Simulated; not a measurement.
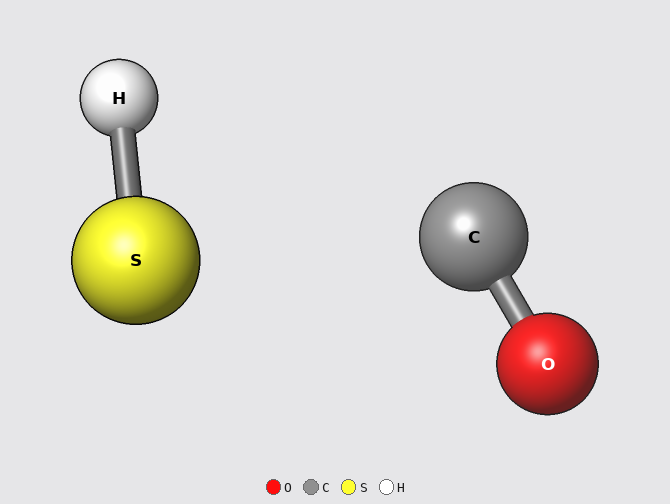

State: charge −1, singlet. The geometry was computed by an optimisation with PBE0-D4/def2-TZVPD. No frequency run is at hand to confirm it as a minimum. Method: RHF-CCSD(T), frozen core/def2-TZVPPD.

What does the calculation give?

The species is CHOS(-).
- T1 diagnostic: 0.017

Time and hardware: the CCSD(T)/def2-TZVPPD run behind this (4 atoms in its input) took 8 s of wall time on 2 threads of Intel Xeon Platinum 8488C. The host was shared, and the program was a development build.
